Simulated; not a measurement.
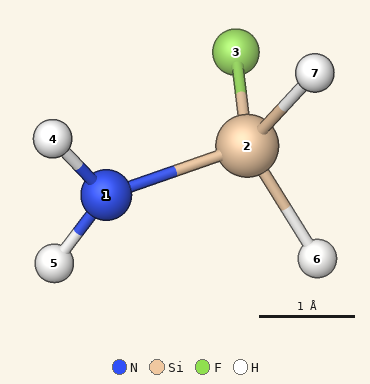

*The structure as given in the input (ball-and-stick view, seen at a tilt; atoms are numbered from 1 in the order of the input).*

Bond lengths as drawn: F–Si 1.60 Å, H–N 1.01 Å, H–Si 1.48 Å and N–Si 1.70 Å.

## Run report: SiNH$_{4}$F, geometry relaxation

System: SiNH$_{4}$F, SMILES N[SiH2]F.
Method: PBE0/def2-SVP, RKS.

The geometry comes from this level: PBE0-D4/def2-TZVP. Figures and captions count atoms from 1; the log counts them from 0 in places.

The program's output:
```
The last accepted step is kept in runs//last_step.txt (removed where the run ends without a failure and the disk answers)
Functional definition: PBE0
  name "PBE0"
  parameter a = 0.25
  parameter kappa = 0.804
  parameter beta = 0.06672455060314922
  exchange = (1 - a)*pbe_x(kappa = kappa, mu = beta*pi^2/3) + a*exact_x
  correlation = pbe_c(beta = beta)
684 factors; integrals over basis functions are off by at most 4.3e-4 eV
mean field evaluation 1: about -12133.1347 eV, gradient 5.3e1 eV
mean field evaluation 2: about -12128.2176 eV, gradient 7.1e1 eV
mean field evaluation 4: about -12138.3409 eV, gradient 1.8e0 eV
mean field evaluation 8: about -12138.3542 eV, gradient 7.5e-2 eV
mean field -12138.35416837 eV, -446.0762880158 hartree, gradient 3.7e-5 eV, S^2 0.000000; 0 other end points of the search recorded, 0 dependent functions left out
the calculation of the forces begins
reference -12138.35419001 eV, -446.0762888108 hartree; 17, 17 occupied and 49, 49 virtual orbitals, 684 factors
relax step   1: F+E_penalty+E_count = -12138.35416837 eV  Δ(F+E_penalty+E_count) = +0.000e0 eV  max|allowed force component| = 9.283e-1 eV/Å  Δτ_max = 0.0000 Å  (23 SCF iters, accepted)
these checks for a lower state are left out or cut short: starts, cluster_reference, orbital_swaps, neighbouring_geometries, increment
684 factors; integrals over basis functions are off by at most 4.5e-4 eV
mean field evaluation 16: about -12138.3599 eV, gradient 1.4e-3 eV
mean field -12138.36754947 eV, -446.0767797618 hartree, gradient 7.7e-5 eV, S^2 0.000000; 0 other end points of the search recorded, 0 dependent functions left out
the calculation of the forces begins
reference -12138.36757111 eV, -446.0767805573 hartree; 17, 17 occupied and 49, 49 virtual orbitals, 684 factors
relax step   2: F+E_penalty+E_count = -12138.36754947 eV  Δ(F+E_penalty+E_count) = -1.338e-2 eV  max|allowed force component| = 5.124e-1 eV/Å  Δτ_max = 0.0127 Å  (23 SCF iters, accepted)
these checks for a lower state are left out or cut short: starts, cluster_reference, orbital_swaps, neighbouring_geometries, increment
684 factors; integrals over basis functions are off by at most 4.5e-4 eV
mean field -12138.37247368 eV, -446.0769607235 hartree, gradient 8.1e-5 eV, S^2 0.000000; 0 other end points of the search recorded, 0 dependent functions left out
the calculation of the forces begins
reference -12138.37249528 eV, -446.0769615170 hartree; 17, 17 occupied and 49, 49 virtual orbitals, 684 factors
relax step   3: F+E_penalty+E_count = -12138.37247368 eV  Δ(F+E_penalty+E_count) = -4.924e-3 eV  max|allowed force component| = 4.998e-2 eV/Å  Δτ_max = 0.0107 Å  (25 SCF iters, accepted)
these checks for a lower state are left out or cut short: starts, cluster_reference, orbital_swaps, neighbouring_geometries, increment
684 factors; integrals over basis functions are off by at most 4.4e-4 eV
mean field -12138.37242729 eV, -446.0769590184 hartree, gradient 8.2e-5 eV, S^2 0.000000; 0 other end points of the search recorded, 0 dependent functions left out
the calculation of the forces begins
reference -12138.37244887 eV, -446.0769598117 hartree; 17, 17 occupied and 49, 49 virtual orbitals, 684 factors
relax step   4: F+E_penalty+E_count = -12138.37242729 eV  Δ(F+E_penalty+E_count) = +4.640e-5 eV  max|allowed force component| = 6.666e-2 eV/Å  Δτ_max = 0.0138 Å  (24 SCF iters, rejected (line search))
these checks for a lower state are left out or cut short: starts, cluster_reference, orbital_swaps, neighbouring_geometries, increment
684 factors; integrals over basis functions are off by at most 4.5e-4 eV
mean field evaluation 32: about -12138.3727 eV, gradient 6.5e-4 eV
mean field -12138.37267610 eV, -446.0769681622 hartree, gradient 1.7e-5 eV, S^2 0.000000; 0 other end points of the search recorded, 0 dependent functions left out
the calculation of the forces begins
reference -12138.37269769 eV, -446.0769689555 hartree; 17, 17 occupied and 49, 49 virtual orbitals, 684 factors
relax step   5: F+E_penalty+E_count = -12138.37267610 eV  Δ(F+E_penalty+E_count) = -2.024e-4 eV  max|allowed force component| = 5.898e-3 eV/Å  Δτ_max = 0.0067 Å  (22 SCF iters, accepted)
```

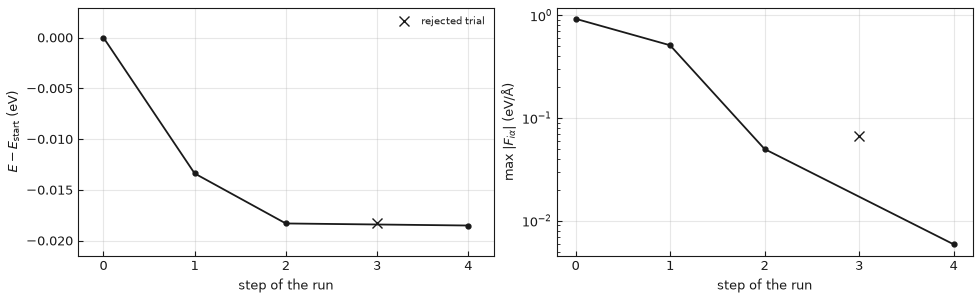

*Progress of the relaxation, step by step (the first geometry is step 0 here and step 1 in the log).*

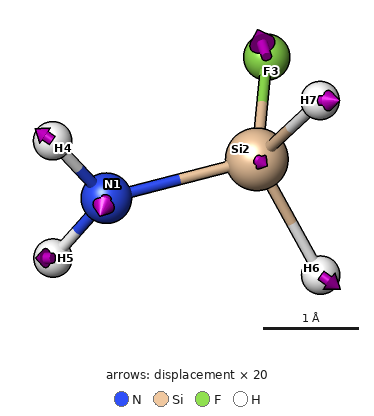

*The starting structure with the displacements as pink arrows, magnified 20 times (ball-and-stick view, seen at a tilt). The two geometries are laid on each other by the best rigid fit.*

The largest move after the best rigid fit is that of F3, 0.023 Å. By element the largest moves are F 0.023 Å, N 0.015 Å, H 0.013 Å, Si 0.008 Å. Among the contacts that change: Si2–F3 1.605 → 1.632 Å, N1–Si2 1.696 → 1.708 Å, N1–H4 1.006 → 1.013 Å, Si2–H6 1.479 → 1.486 Å. The energy falls by 0.019 eV in 4 geometry steps. The largest force component goes from 0.93 to 0.0059 eV/Å. The line search rejected the trial step at point 3 (counted from 0) and went back. (Atoms are counted from 1 in the order of the input.)

```
684 factors; integrals over basis functions are off by at most 4.5e-4 eV
mean field -12138.37267610 eV, -446.0769681622 hartree, gradient 1.7e-5 eV, S^2 0.000000; 1 other end points of the search recorded, 0 dependent functions left out
the calculation of the forces begins
reference -12138.37269769 eV, -446.0769689555 hartree; 17, 17 occupied and 49, 49 virtual orbitals, 684 factors
Total energy: -12138.37269769 eV, -446.0769689555 hartree
Atom 0 at    -0.763490     0.353006    -0.630761 Å, force    -0.001612     0.005035    -0.002618 eV/Å
Atom 1 at     0.536433    -0.109762     0.375190 Å, force     0.000674    -0.000316     0.000540 eV/Å
Atom 2 at     0.509484    -1.675868     0.832748 Å, force    -0.004334     0.000576    -0.003060 eV/Å
Atom 3 at    -0.792587     0.098368    -1.611149 Å, force    -0.001270    -0.002645     0.005898 eV/Å
Atom 4 at    -1.693033     0.509007    -0.258657 Å, force     0.003868    -0.004991    -0.001834 eV/Å
Atom 5 at     0.462608     0.684087     1.629257 Å, force     0.001910     0.000909    -0.000324 eV/Å
Atom 6 at     1.801785     0.073362    -0.382228 Å, force     0.000764     0.001431     0.001397 eV/Å
Dipole moment:    -0.269284     0.233790    -0.250264 e Å
```

Trajectory as extended XYZ (Å, eV, eV/Å), 5 frames, from step=1 to step=5:
```
7
Properties=species:S:1:pos:R:3:forces:R:3 step=1 energy=-12138.35417
N    -0.7615    0.3390   -0.6252    0.0059   0.1165  -0.0297
Si    0.5311   -0.1157    0.3734    0.2021   0.6947  -0.0737
F     0.5151   -1.6539    0.8298   -0.0286  -0.9283   0.2628
H    -0.7866    0.1051   -1.6036   -0.0154  -0.0725  -0.3083
H    -1.6822    0.5135   -0.2584   -0.2913   0.0537   0.1080
H     0.4559    0.6762    1.6207    0.0007   0.0961   0.1142
H     1.7894    0.0680   -0.3823    0.1266   0.0399  -0.0733
7
Properties=species:S:1:pos:R:3:forces:R:3 step=2 energy=-12138.36755
N    -0.7639    0.3404   -0.6272   -0.0669   0.0603  -0.0625
Si    0.5331   -0.1167    0.3751    0.1336   0.4579  -0.0494
F     0.5141   -1.6662    0.8329   -0.0162  -0.5124   0.1448
H    -0.7895    0.1049   -1.6106   -0.0084  -0.0222  -0.0622
H    -1.6896    0.5153   -0.2587   -0.0630   0.0028   0.0202
H     0.4603    0.6820    1.6252   -0.0028   0.0127   0.0242
H     1.7967    0.0725   -0.3822    0.0237   0.0010  -0.0151
7
Properties=species:S:1:pos:R:3:forces:R:3 step=3 energy=-12138.37247
N    -0.7647    0.3465   -0.6296   -0.0057   0.0199  -0.0098
Si    0.5362   -0.1122    0.3758    0.0112   0.0500  -0.0079
F     0.5121   -1.6765    0.8347   -0.0020  -0.0354   0.0094
H    -0.7926    0.1024   -1.6125    0.0030  -0.0100   0.0018
H    -1.6931    0.5131   -0.2599    0.0002  -0.0087   0.0060
H     0.4621    0.6848    1.6287    0.0015  -0.0101  -0.0070
H     1.8013    0.0741   -0.3827   -0.0082  -0.0058   0.0075
7
Properties=species:S:1:pos:R:3:forces:R:3 step=4 energy=-12138.37243 accepted=F
N    -0.7625    0.3598   -0.6322    0.0313  -0.0232   0.0279
Si    0.5341   -0.1111    0.3740    0.0620   0.0667   0.0210
F     0.5096   -1.6759    0.8328   -0.0228  -0.0287  -0.0065
H    -0.7913    0.0957   -1.6094   -0.0186  -0.0042  -0.0341
H    -1.6916    0.5063   -0.2570   -0.0385   0.0049  -0.0041
H     0.4621    0.6839    1.6284   -0.0022  -0.0098  -0.0088
H     1.8008    0.0734   -0.3823   -0.0112  -0.0057   0.0046
7
Properties=species:S:1:pos:R:3:forces:R:3 step=5 energy=-12138.37268
N    -0.7635    0.3530   -0.6308   -0.0016   0.0050  -0.0026
Si    0.5364   -0.1098    0.3752    0.0007  -0.0003   0.0005
F     0.5095   -1.6759    0.8327   -0.0043   0.0006  -0.0031
H    -0.7926    0.0984   -1.6111   -0.0013  -0.0026   0.0059
H    -1.6930    0.5090   -0.2587    0.0039  -0.0050  -0.0018
H     0.4626    0.6841    1.6293    0.0019   0.0009  -0.0003
H     1.8018    0.0734   -0.3822    0.0008   0.0014   0.0014
```

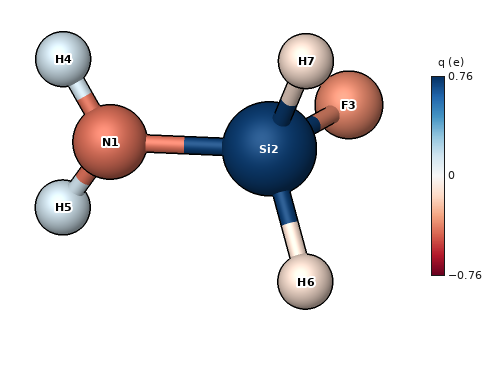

*Mulliken charges, as the colour of each atom (ball-and-stick view, seen at a tilt; atoms are numbered from 1 in the order of the input).*

By element: N −0.42, Si +0.72, F −0.37 and H −0.12 to +0.15 e.

The run was set up as follows.

Input file:
```yaml
crystal:
  periodic: [false, false, false]
  atoms:
    - symbol: "N"
      position_ang: [-0.761500, 0.339000, -0.625200]
    - symbol: Si
      position_ang: [0.531100, -0.115700, 0.373400]
    - symbol: F
      position_ang: [0.515100, -1.653900, 0.829800]
    - symbol: H
      position_ang: [-0.786600, 0.105100, -1.603600]
    - symbol: H
      position_ang: [-1.682200, 0.513500, -0.258400]
    - symbol: H
      position_ang: [0.455900, 0.676200, 1.620700]
    - symbol: H
      position_ang: [1.789400, 0.068000, -0.382300]
basis:
  gaussian: {orbitals: def2-SVP}
hamiltonian: {xc: pbe0}
relax: {}
```

Launched with:
```bash
dft run in.yaml --threads 1 --pin off --max-ram 3480MiB --events-out events.jsonl --progress --plain --runs-dir runs
```

Results in brief:

```tsv
quantity	value
outcome	converged
total energy	−446.076969 hartree
basis functions	66
largest force	0.007 eV/Å
SCF solution under orbital rotations	stable
dipole moment	2.09 D
hardware	1 thread of Arm Neoverse V1, 24 GiB of memory available, shared host
wall time	11 s
peak memory	0.13 GiB
```
